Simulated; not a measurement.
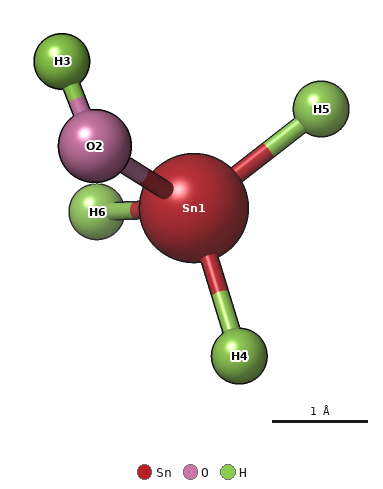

The starting structure (ball-and-stick view, seen at a tilt; atoms are numbered from 1 in the order of the input). Sticks mark near contacts. Bond lengths as drawn: H–O 0.97 Å, H–Sn 1.70 to 1.72 Å and O–Sn 2.00 Å.

# Run report: SnH4O, molecular dynamics (part 1 of 4)

System: SnH4O.
Method: RKS r2SCAN/def2-SVP.

It belongs to a series of runs on one base structure; here: dynamics from the start. Figures and captions count atoms from 1; the log counts them from 0 in places.

### Input
```yaml
crystal:
  periodic: [false, false, false]
  atoms:
    - { symbol: Sn, position_ang: [-0.027493, -0.025553, -0.058429] }
    - { symbol: O, position_ang: [0.029739, -0.100827, 1.936248] }
    - { symbol: H, position_ang: [-0.858489, -0.136316, 2.316191] }
    - { symbol: H, position_ang: [1.626668, 0.014197, -0.46972] }
    - { symbol: H, position_ang: [-0.859419, 1.395587, -0.548677] }
    - { symbol: H, position_ang: [-0.818705, -1.428488, -0.656713] }
basis:
  gaussian: { orbitals: def2-SVP }
hamiltonian:
  xc: r2scan
md:
  timestep: 0.5
  n_steps: 150
  ensemble: nvt_langevin
  temperature: 500.0
  initial_velocities: maxwell_boltzmann
  seed: 401803
  friction: 0.02
```

Run on 1 thread of Arm Neoverse V1, 24 GiB of memory available, shared host.

Launched with:
```bash
dft run input.yaml --threads 1 --pin off --max-ram 2048MiB --backend cpu --events-out ev --progress --plain --runs-dir out
```

### The program's output
```
Engine: dft, aarch64-unknown-linux-gnu
Functional definition: r2SCAN
  parameter k0 = 0.174
  parameter k1 = 0.065
  parameter a1 = 4.9479
  exchange = r2scan_x(k0 = k0, k1 = k1, a1 = a1)
  correlation = r2scan_c
666 factors; their error is unknown
mean field evaluation 1: about -7937.0494 eV, gradient 5.4e1 eV
mean field evaluation 2: about -7888.3264 eV, gradient 1.5e2 eV
mean field evaluation 4: about -7942.3220 eV, gradient 4.0e0 eV
mean field evaluation 8: about -7942.3746 eV, gradient 3.7e-2 eV
mean field -7942.36399995 eV, -291.8764934705 hartree, gradient 4.4e-5 eV, S^2 0.000000; 0 other end points of the search recorded, 0 dependent functions left out
the calculation of the forces begins
reference -7942.36401070 eV, -291.8764938655 hartree; 17, 17 occupied and 43, 43 virtual orbitals, 666 factors
md step     0: t =     0.00 fs  T =   416.7 K  F+E_penalty+E_count = -7942.36399995 eV  E_kin = 0.323150 eV  (23 SCF iters)
these checks for a lower state are left out or cut short: starts, cluster_reference, orbital_swaps, neighbouring_geometries, increment
666 factors; their error is unknown
mean field evaluation 16: about -7942.3690 eV, gradient 1.4e0 eV
mean field -7942.36063486 eV, -291.8763698058 hartree, gradient 1.0e-5 eV, S^2 0.000000; 0 other end points of the search recorded, 0 dependent functions left out
the calculation of the forces begins
reference -7942.36064561 eV, -291.8763702006 hartree; 17, 17 occupied and 43, 43 virtual orbitals, 666 factors
md step     1: t =     0.50 fs  T =   417.2 K  F+E_penalty+E_count = -7942.36063486 eV  E_kin = 0.323569 eV  (25 SCF iters)
[... from here on the SCF iterations and repeated set-up lines of each step are left out, up to the last step ...]
md step     2: t =     1.00 fs  T =   403.3 K  F+E_penalty+E_count = -7942.35092801 eV  E_kin = 0.312752 eV  (25 SCF iters)
md step     3: t =     1.50 fs  T =   427.0 K  F+E_penalty+E_count = -7942.33535380 eV  E_kin = 0.331197 eV  (25 SCF iters)
md step     4: t =     2.00 fs  T =   462.1 K  F+E_penalty+E_count = -7942.31429075 eV  E_kin = 0.358354 eV  (25 SCF iters)
md step     5: t =     2.50 fs  T =   437.0 K  F+E_penalty+E_count = -7942.29009962 eV  E_kin = 0.338928 eV  (26 SCF iters)
md step     6: t =     3.00 fs  T =   343.7 K  F+E_penalty+E_count = -7942.26615101 eV  E_kin = 0.266588 eV  (26 SCF iters)
md step     7: t =     3.50 fs  T =   338.6 K  F+E_penalty+E_count = -7942.24517511 eV  E_kin = 0.262628 eV  (26 SCF iters)
md step     8: t =     4.00 fs  T =   331.7 K  F+E_penalty+E_count = -7942.22770819 eV  E_kin = 0.257242 eV  (26 SCF iters)
md step     9: t =     4.50 fs  T =   310.5 K  F+E_penalty+E_count = -7942.21368707 eV  E_kin = 0.240839 eV  (26 SCF iters)
md step    10: t =     5.00 fs  T =   331.7 K  F+E_penalty+E_count = -7942.20390092 eV  E_kin = 0.257274 eV  (26 SCF iters)
md step    11: t =     5.50 fs  T =   410.1 K  F+E_penalty+E_count = -7942.19731467 eV  E_kin = 0.318043 eV  (26 SCF iters)
md step    12: t =     6.00 fs  T =   380.0 K  F+E_penalty+E_count = -7942.19221197 eV  E_kin = 0.294676 eV  (26 SCF iters)
md step    13: t =     6.50 fs  T =   396.5 K  F+E_penalty+E_count = -7942.18517663 eV  E_kin = 0.307541 eV  (26 SCF iters)
md step    14: t =     7.00 fs  T =   373.9 K  F+E_penalty+E_count = -7942.17442487 eV  E_kin = 0.289995 eV  (26 SCF iters)
md step    15: t =     7.50 fs  T =   362.3 K  F+E_penalty+E_count = -7942.16219504 eV  E_kin = 0.280979 eV  (26 SCF iters)
md step    16: t =     8.00 fs  T =   351.3 K  F+E_penalty+E_count = -7942.14922004 eV  E_kin = 0.272487 eV  (26 SCF iters)
md step    17: t =     8.50 fs  T =   333.4 K  F+E_penalty+E_count = -7942.13527435 eV  E_kin = 0.258570 eV  (25 SCF iters)
md step    18: t =     9.00 fs  T =   316.9 K  F+E_penalty+E_count = -7942.12044786 eV  E_kin = 0.245741 eV  (26 SCF iters)
md step    19: t =     9.50 fs  T =   275.1 K  F+E_penalty+E_count = -7942.10437387 eV  E_kin = 0.213373 eV  (26 SCF iters)
md step    20: t =    10.00 fs  T =   260.2 K  F+E_penalty+E_count = -7942.08706907 eV  E_kin = 0.201805 eV  (26 SCF iters)
md step    21: t =    10.50 fs  T =   229.6 K  F+E_penalty+E_count = -7942.06897998 eV  E_kin = 0.178101 eV  (26 SCF iters)
md step    22: t =    11.00 fs  T =   208.6 K  F+E_penalty+E_count = -7942.05236444 eV  E_kin = 0.161784 eV  (26 SCF iters)
md step    23: t =    11.50 fs  T =   212.3 K  F+E_penalty+E_count = -7942.03873223 eV  E_kin = 0.164668 eV  (26 SCF iters)
md step    24: t =    12.00 fs  T =   195.6 K  F+E_penalty+E_count = -7942.02896997 eV  E_kin = 0.151702 eV  (25 SCF iters)
md step    25: t =    12.50 fs  T =   207.2 K  F+E_penalty+E_count = -7942.02555093 eV  E_kin = 0.160719 eV  (26 SCF iters)
md step    26: t =    13.00 fs  T =   185.3 K  F+E_penalty+E_count = -7942.02763892 eV  E_kin = 0.143716 eV  (26 SCF iters)
md step    27: t =    13.50 fs  T =   197.6 K  F+E_penalty+E_count = -7942.03682857 eV  E_kin = 0.153281 eV  (26 SCF iters)
md step    28: t =    14.00 fs  T =   250.7 K  F+E_penalty+E_count = -7942.05432606 eV  E_kin = 0.194399 eV  (26 SCF iters)
md step    29: t =    14.50 fs  T =   253.0 K  F+E_penalty+E_count = -7942.07560036 eV  E_kin = 0.196184 eV  (25 SCF iters)
md step    30: t =    15.00 fs  T =   308.5 K  F+E_penalty+E_count = -7942.09618450 eV  E_kin = 0.239276 eV  (25 SCF iters)
md step    31: t =    15.50 fs  T =   351.3 K  F+E_penalty+E_count = -7942.11503996 eV  E_kin = 0.272477 eV  (25 SCF iters)
md step    32: t =    16.00 fs  T =   407.9 K  F+E_penalty+E_count = -7942.13211010 eV  E_kin = 0.316380 eV  (25 SCF iters)
md step    33: t =    16.50 fs  T =   460.3 K  F+E_penalty+E_count = -7942.14817619 eV  E_kin = 0.357026 eV  (25 SCF iters)
md step    34: t =    17.00 fs  T =   525.8 K  F+E_penalty+E_count = -7942.16220297 eV  E_kin = 0.407812 eV  (25 SCF iters)
md step    35: t =    17.50 fs  T =   556.0 K  F+E_penalty+E_count = -7942.17185224 eV  E_kin = 0.431231 eV  (25 SCF iters)
md step    36: t =    18.00 fs  T =   581.8 K  F+E_penalty+E_count = -7942.17637399 eV  E_kin = 0.451197 eV  (25 SCF iters)
md step    37: t =    18.50 fs  T =   561.7 K  F+E_penalty+E_count = -7942.17647053 eV  E_kin = 0.435654 eV  (24 SCF iters)
md step    38: t =    19.00 fs  T =   549.3 K  F+E_penalty+E_count = -7942.17218664 eV  E_kin = 0.425994 eV  (26 SCF iters)
md step    39: t =    19.50 fs  T =   504.4 K  F+E_penalty+E_count = -7942.16448641 eV  E_kin = 0.391212 eV  (26 SCF iters)
md step    40: t =    20.00 fs  T =   447.4 K  F+E_penalty+E_count = -7942.15491253 eV  E_kin = 0.346955 eV  (26 SCF iters)
md step    41: t =    20.50 fs  T =   423.4 K  F+E_penalty+E_count = -7942.14479698 eV  E_kin = 0.328383 eV  (26 SCF iters)
md step    42: t =    21.00 fs  T =   424.0 K  F+E_penalty+E_count = -7942.13615012 eV  E_kin = 0.328807 eV  (26 SCF iters)
md step    43: t =    21.50 fs  T =   416.4 K  F+E_penalty+E_count = -7942.13674379 eV  E_kin = 0.322962 eV  (26 SCF iters)
md step    44: t =    22.00 fs  T =   438.0 K  F+E_penalty+E_count = -7942.15285929 eV  E_kin = 0.339721 eV  (26 SCF iters)
md step    45: t =    22.50 fs  T =   501.3 K  F+E_penalty+E_count = -7942.17859089 eV  E_kin = 0.388754 eV  (26 SCF iters)
md step    46: t =    23.00 fs  T =   528.3 K  F+E_penalty+E_count = -7942.20424538 eV  E_kin = 0.409757 eV  (26 SCF iters)
md step    47: t =    23.50 fs  T =   581.6 K  F+E_penalty+E_count = -7942.22096313 eV  E_kin = 0.451050 eV  (26 SCF iters)
md step    48: t =    24.00 fs  T =   624.5 K  F+E_penalty+E_count = -7942.21906233 eV  E_kin = 0.484360 eV  (26 SCF iters)
md step    49: t =    24.50 fs  T =   572.1 K  F+E_penalty+E_count = -7942.19781573 eV  E_kin = 0.443684 eV  (26 SCF iters)
md step    50: t =    25.00 fs  T =   565.2 K  F+E_penalty+E_count = -7942.16732675 eV  E_kin = 0.438380 eV  (26 SCF iters)
md step    51: t =    25.50 fs  T =   521.2 K  F+E_penalty+E_count = -7942.14673059 eV  E_kin = 0.404228 eV  (26 SCF iters)
md step    52: t =    26.00 fs  T =   499.1 K  F+E_penalty+E_count = -7942.14651637 eV  E_kin = 0.387057 eV  (26 SCF iters)
md step    53: t =    26.50 fs  T =   473.2 K  F+E_penalty+E_count = -7942.16039002 eV  E_kin = 0.366984 eV  (26 SCF iters)
md step    54: t =    27.00 fs  T =   480.2 K  F+E_penalty+E_count = -7942.17269497 eV  E_kin = 0.372430 eV  (26 SCF iters)
md step    55: t =    27.50 fs  T =   496.4 K  F+E_penalty+E_count = -7942.16659449 eV  E_kin = 0.384978 eV  (26 SCF iters)
md step    56: t =    28.00 fs  T =   453.5 K  F+E_penalty+E_count = -7942.13947563 eV  E_kin = 0.351747 eV  (26 SCF iters)
md step    57: t =    28.50 fs  T =   410.0 K  F+E_penalty+E_count = -7942.10129237 eV  E_kin = 0.317981 eV  (26 SCF iters)
md step    58: t =    29.00 fs  T =   358.8 K  F+E_penalty+E_count = -7942.06941728 eV  E_kin = 0.278247 eV  (26 SCF iters)
md step    59: t =    29.50 fs  T =   324.1 K  F+E_penalty+E_count = -7942.05581256 eV  E_kin = 0.251337 eV  (25 SCF iters)
md step    60: t =    30.00 fs  T =   339.0 K  F+E_penalty+E_count = -7942.06523965 eV  E_kin = 0.262945 eV  (25 SCF iters)
md step    61: t =    30.50 fs  T =   363.1 K  F+E_penalty+E_count = -7942.09517872 eV  E_kin = 0.281638 eV  (25 SCF iters)
md step    62: t =    31.00 fs  T =   416.2 K  F+E_penalty+E_count = -7942.13118497 eV  E_kin = 0.322758 eV  (25 SCF iters)
md step    63: t =    31.50 fs  T =   456.8 K  F+E_penalty+E_count = -7942.15823535 eV  E_kin = 0.354289 eV  (25 SCF iters)
md step    64: t =    32.00 fs  T =   462.7 K  F+E_penalty+E_count = -7942.16819811 eV  E_kin = 0.358878 eV  (25 SCF iters)
md step    65: t =    32.50 fs  T =   557.7 K  F+E_penalty+E_count = -7942.16051628 eV  E_kin = 0.432511 eV  (25 SCF iters)
md step    66: t =    33.00 fs  T =   543.0 K  F+E_penalty+E_count = -7942.13920739 eV  E_kin = 0.421123 eV  (25 SCF iters)
md step    67: t =    33.50 fs  T =   484.1 K  F+E_penalty+E_count = -7942.12388367 eV  E_kin = 0.375475 eV  (25 SCF iters)
md step    68: t =    34.00 fs  T =   470.9 K  F+E_penalty+E_count = -7942.12906308 eV  E_kin = 0.365242 eV  (25 SCF iters)
md step    69: t =    34.50 fs  T =   489.6 K  F+E_penalty+E_count = -7942.14940691 eV  E_kin = 0.379752 eV  (25 SCF iters)
md step    70: t =    35.00 fs  T =   464.1 K  F+E_penalty+E_count = -7942.16597502 eV  E_kin = 0.359936 eV  (25 SCF iters)
md step    71: t =    35.50 fs  T =   431.9 K  F+E_penalty+E_count = -7942.16561660 eV  E_kin = 0.334998 eV  (26 SCF iters)
md step    72: t =    36.00 fs  T =   411.2 K  F+E_penalty+E_count = -7942.14879429 eV  E_kin = 0.318926 eV  (25 SCF iters)
md step    73: t =    36.50 fs  T =   407.7 K  F+E_penalty+E_count = -7942.12110183 eV  E_kin = 0.316217 eV  (25 SCF iters)
md step    74: t =    37.00 fs  T =   356.0 K  F+E_penalty+E_count = -7942.08830454 eV  E_kin = 0.276085 eV  (25 SCF iters)
md step    75: t =    37.50 fs  T =   343.5 K  F+E_penalty+E_count = -7942.05931555 eV  E_kin = 0.266406 eV  (26 SCF iters)
md step    76: t =    38.00 fs  T =   309.9 K  F+E_penalty+E_count = -7942.04588787 eV  E_kin = 0.240373 eV  (25 SCF iters)
md step    77: t =    38.50 fs  T =   350.2 K  F+E_penalty+E_count = -7942.05301777 eV  E_kin = 0.271567 eV  (25 SCF iters)
md step    78: t =    39.00 fs  T =   399.3 K  F+E_penalty+E_count = -7942.08137465 eV  E_kin = 0.309705 eV  (25 SCF iters)
md step    79: t =    39.50 fs  T =   449.6 K  F+E_penalty+E_count = -7942.11702817 eV  E_kin = 0.348692 eV  (25 SCF iters)
md step    80: t =    40.00 fs  T =   441.5 K  F+E_penalty+E_count = -7942.14322273 eV  E_kin = 0.342438 eV  (26 SCF iters)
md step    81: t =    40.50 fs  T =   434.8 K  F+E_penalty+E_count = -7942.15185464 eV  E_kin = 0.337204 eV  (25 SCF iters)
md step    82: t =    41.00 fs  T =   421.5 K  F+E_penalty+E_count = -7942.14135514 eV  E_kin = 0.326916 eV  (25 SCF iters)
md step    83: t =    41.50 fs  T =   397.4 K  F+E_penalty+E_count = -7942.12200471 eV  E_kin = 0.308245 eV  (25 SCF iters)
md step    84: t =    42.00 fs  T =   417.8 K  F+E_penalty+E_count = -7942.10855889 eV  E_kin = 0.324032 eV  (25 SCF iters)
md step    85: t =    42.50 fs  T =   433.3 K  F+E_penalty+E_count = -7942.10650717 eV  E_kin = 0.336074 eV  (25 SCF iters)
md step    86: t =    43.00 fs  T =   440.1 K  F+E_penalty+E_count = -7942.11716817 eV  E_kin = 0.341312 eV  (25 SCF iters)
md step    87: t =    43.50 fs  T =   466.7 K  F+E_penalty+E_count = -7942.13430617 eV  E_kin = 0.361973 eV  (25 SCF iters)
md step    88: t =    44.00 fs  T =   459.1 K  F+E_penalty+E_count = -7942.13869638 eV  E_kin = 0.356078 eV  (25 SCF iters)
md step    89: t =    44.50 fs  T =   463.7 K  F+E_penalty+E_count = -7942.12434662 eV  E_kin = 0.359589 eV  (25 SCF iters)
md step    90: t =    45.00 fs  T =   421.8 K  F+E_penalty+E_count = -7942.09716604 eV  E_kin = 0.327127 eV  (25 SCF iters)
md step    91: t =    45.50 fs  T =   415.5 K  F+E_penalty+E_count = -7942.06477924 eV  E_kin = 0.322215 eV  (25 SCF iters)
md step    92: t =    46.00 fs  T =   351.5 K  F+E_penalty+E_count = -7942.03352731 eV  E_kin = 0.272629 eV  (25 SCF iters)
md step    93: t =    46.50 fs  T =   308.8 K  F+E_penalty+E_count = -7942.01064498 eV  E_kin = 0.239515 eV  (26 SCF iters)
md step    94: t =    47.00 fs  T =   286.8 K  F+E_penalty+E_count = -7942.00243045 eV  E_kin = 0.222462 eV  (25 SCF iters)
md step    95: t =    47.50 fs  T =   275.2 K  F+E_penalty+E_count = -7942.01091830 eV  E_kin = 0.213425 eV  (26 SCF iters)
md step    96: t =    48.00 fs  T =   304.5 K  F+E_penalty+E_count = -7942.02767022 eV  E_kin = 0.236127 eV  (26 SCF iters)
md step    97: t =    48.50 fs  T =   333.0 K  F+E_penalty+E_count = -7942.04537729 eV  E_kin = 0.258299 eV  (26 SCF iters)
md step    98: t =    49.00 fs  T =   329.6 K  F+E_penalty+E_count = -7942.05996322 eV  E_kin = 0.255593 eV  (26 SCF iters)
md step    99: t =    49.50 fs  T =   361.6 K  F+E_penalty+E_count = -7942.06629382 eV  E_kin = 0.280413 eV  (26 SCF iters)
md step   100: t =    50.00 fs  T =   310.1 K  F+E_penalty+E_count = -7942.06138484 eV  E_kin = 0.240485 eV  (27 SCF iters)
md step   101: t =    50.50 fs  T =   313.2 K  F+E_penalty+E_count = -7942.05592772 eV  E_kin = 0.242909 eV  (26 SCF iters)
md step   102: t =    51.00 fs  T =   377.6 K  F+E_penalty+E_count = -7942.06652013 eV  E_kin = 0.292877 eV  (26 SCF iters)
md step   103: t =    51.50 fs  T =   393.0 K  F+E_penalty+E_count = -7942.09586511 eV  E_kin = 0.304783 eV  (25 SCF iters)
md step   104: t =    52.00 fs  T =   452.5 K  F+E_penalty+E_count = -7942.12927542 eV  E_kin = 0.350959 eV  (25 SCF iters)
md step   105: t =    52.50 fs  T =   437.2 K  F+E_penalty+E_count = -7942.15772591 eV  E_kin = 0.339099 eV  (25 SCF iters)
md step   106: t =    53.00 fs  T =   447.4 K  F+E_penalty+E_count = -7942.17237729 eV  E_kin = 0.347007 eV  (25 SCF iters)
md step   107: t =    53.50 fs  T =   443.6 K  F+E_penalty+E_count = -7942.16731377 eV  E_kin = 0.344062 eV  (25 SCF iters)
md step   108: t =    54.00 fs  T =   484.8 K  F+E_penalty+E_count = -7942.14762152 eV  E_kin = 0.375980 eV  (25 SCF iters)
md step   109: t =    54.50 fs  T =   435.7 K  F+E_penalty+E_count = -7942.12264902 eV  E_kin = 0.337932 eV  (25 SCF iters)
md step   110: t =    55.00 fs  T =   417.4 K  F+E_penalty+E_count = -7942.10112518 eV  E_kin = 0.323752 eV  (25 SCF iters)
md step   111: t =    55.50 fs  T =   383.9 K  F+E_penalty+E_count = -7942.09197977 eV  E_kin = 0.297754 eV  (25 SCF iters)
md step   112: t =    56.00 fs  T =   385.4 K  F+E_penalty+E_count = -7942.09942315 eV  E_kin = 0.298933 eV  (25 SCF iters)
md step   113: t =    56.50 fs  T =   436.7 K  F+E_penalty+E_count = -7942.11766296 eV  E_kin = 0.338722 eV  (25 SCF iters)
md step   114: t =    57.00 fs  T =   443.2 K  F+E_penalty+E_count = -7942.14209951 eV  E_kin = 0.343708 eV  (26 SCF iters)
md step   115: t =    57.50 fs  T =   524.7 K  F+E_penalty+E_count = -7942.16945924 eV  E_kin = 0.406918 eV  (25 SCF iters)
md step   116: t =    58.00 fs  T =   544.1 K  F+E_penalty+E_count = -7942.19253077 eV  E_kin = 0.421946 eV  (25 SCF iters)
md step   117: t =    58.50 fs  T =   546.0 K  F+E_penalty+E_count = -7942.20224676 eV  E_kin = 0.423482 eV  (25 SCF iters)
md step   118: t =    59.00 fs  T =   545.1 K  F+E_penalty+E_count = -7942.19879470 eV  E_kin = 0.422723 eV  (24 SCF iters)
md step   119: t =    59.50 fs  T =   628.1 K  F+E_penalty+E_count = -7942.19598614 eV  E_kin = 0.487113 eV  (25 SCF iters)
md step   120: t =    60.00 fs  T =   671.6 K  F+E_penalty+E_count = -7942.20753043 eV  E_kin = 0.520870 eV  (25 SCF iters)
md step   121: t =    60.50 fs  T =   704.2 K  F+E_penalty+E_count = -7942.22973536 eV  E_kin = 0.546148 eV  (25 SCF iters)
md step   122: t =    61.00 fs  T =   777.0 K  F+E_penalty+E_count = -7942.24740123 eV  E_kin = 0.602612 eV  (26 SCF iters)
md step   123: t =    61.50 fs  T =   745.8 K  F+E_penalty+E_count = -7942.25084565 eV  E_kin = 0.578386 eV  (25 SCF iters)
md step   124: t =    62.00 fs  T =   690.3 K  F+E_penalty+E_count = -7942.23721848 eV  E_kin = 0.535380 eV  (26 SCF iters)
md step   125: t =    62.50 fs  T =   698.3 K  F+E_penalty+E_count = -7942.20743234 eV  E_kin = 0.541542 eV  (26 SCF iters)
md step   126: t =    63.00 fs  T =   721.3 K  F+E_penalty+E_count = -7942.16805884 eV  E_kin = 0.559375 eV  (26 SCF iters)
md step   127: t =    63.50 fs  T =   621.1 K  F+E_penalty+E_count = -7942.13239840 eV  E_kin = 0.481703 eV  (26 SCF iters)
md step   128: t =    64.00 fs  T =   553.4 K  F+E_penalty+E_count = -7942.10996313 eV  E_kin = 0.429189 eV  (27 SCF iters)
md step   129: t =    64.50 fs  T =   517.6 K  F+E_penalty+E_count = -7942.09851735 eV  E_kin = 0.401416 eV  (26 SCF iters)
md step   130: t =    65.00 fs  T =   500.2 K  F+E_penalty+E_count = -7942.09299666 eV  E_kin = 0.387923 eV  (26 SCF iters)
md step   131: t =    65.50 fs  T =   445.2 K  F+E_penalty+E_count = -7942.08661530 eV  E_kin = 0.345261 eV  (27 SCF iters)
md step   132: t =    66.00 fs  T =   407.8 K  F+E_penalty+E_count = -7942.07896421 eV  E_kin = 0.316242 eV  (26 SCF iters)
md step   133: t =    66.50 fs  T =   444.9 K  F+E_penalty+E_count = -7942.07690709 eV  E_kin = 0.345015 eV  (26 SCF iters)
md step   134: t =    67.00 fs  T =   457.3 K  F+E_penalty+E_count = -7942.08296180 eV  E_kin = 0.354650 eV  (26 SCF iters)
md step   135: t =    67.50 fs  T =   492.4 K  F+E_penalty+E_count = -7942.09854152 eV  E_kin = 0.381857 eV  (26 SCF iters)
md step   136: t =    68.00 fs  T =   510.5 K  F+E_penalty+E_count = -7942.12168133 eV  E_kin = 0.395929 eV  (26 SCF iters)
md step   137: t =    68.50 fs  T =   541.1 K  F+E_penalty+E_count = -7942.14948989 eV  E_kin = 0.419648 eV  (24 SCF iters)
md step   138: t =    69.00 fs  T =   536.0 K  F+E_penalty+E_count = -7942.17821397 eV  E_kin = 0.415732 eV  (26 SCF iters)
md step   139: t =    69.50 fs  T =   583.4 K  F+E_penalty+E_count = -7942.19990778 eV  E_kin = 0.452431 eV  (26 SCF iters)
md step   140: t =    70.00 fs  T =   586.8 K  F+E_penalty+E_count = -7942.20708000 eV  E_kin = 0.455124 eV  (26 SCF iters)
md step   141: t =    70.50 fs  T =   608.6 K  F+E_penalty+E_count = -7942.19977507 eV  E_kin = 0.471968 eV  (26 SCF iters)
md step   142: t =    71.00 fs  T =   572.0 K  F+E_penalty+E_count = -7942.18071577 eV  E_kin = 0.443584 eV  (25 SCF iters)
md step   143: t =    71.50 fs  T =   560.0 K  F+E_penalty+E_count = -7942.15611078 eV  E_kin = 0.434279 eV  (25 SCF iters)
md step   144: t =    72.00 fs  T =   551.9 K  F+E_penalty+E_count = -7942.13183083 eV  E_kin = 0.428052 eV  (25 SCF iters)
md step   145: t =    72.50 fs  T =   548.7 K  F+E_penalty+E_count = -7942.11298661 eV  E_kin = 0.425577 eV  (25 SCF iters)
md step   146: t =    73.00 fs  T =   576.9 K  F+E_penalty+E_count = -7942.10359774 eV  E_kin = 0.447401 eV  (25 SCF iters)
md step   147: t =    73.50 fs  T =   592.0 K  F+E_penalty+E_count = -7942.10091767 eV  E_kin = 0.459126 eV  (24 SCF iters)
md step   148: t =    74.00 fs  T =   656.2 K  F+E_penalty+E_count = -7942.10157376 eV  E_kin = 0.508961 eV  (25 SCF iters)
md step   149: t =    74.50 fs  T =   665.8 K  F+E_penalty+E_count = -7942.10524029 eV  E_kin = 0.516404 eV  (25 SCF iters)
these checks for a lower state are left out or cut short: starts, cluster_reference, orbital_swaps, neighbouring_geometries, increment
666 factors; their error is unknown
mean field -7942.10719126 eV, -291.8670559251 hartree, gradient 1.2e-5 eV, S^2 0.000000; 0 other end points of the search recorded, 0 dependent functions left out
the calculation of the forces begins
reference -7942.10720196 eV, -291.8670563185 hartree; 17, 17 occupied and 43, 43 virtual orbitals, 666 factors
666 factors; their error is unknown
mean field evaluation 1184: about -7942.1138 eV, gradient 1.1e0 eV
mean field -7942.10719126 eV, -291.8670559251 hartree, gradient 1.2e-5 eV, S^2 0.000000; 1 other end points of the search recorded, 0 dependent functions left out
the calculation of the forces begins
reference -7942.10720196 eV, -291.8670563185 hartree; 17, 17 occupied and 43, 43 virtual orbitals, 666 factors
md step   150: t =    75.00 fs  T =   686.5 K  F+E_penalty+E_count = -7942.10719126 eV  E_kin = 0.532396 eV  (24 SCF iters)
```

Cost: the r2SCAN/def2-SVP dynamics run behind this (6 atoms in its input) took 6 min of wall time on one thread of Arm Neoverse V1. The machine was shared with other jobs. The program was a development build.
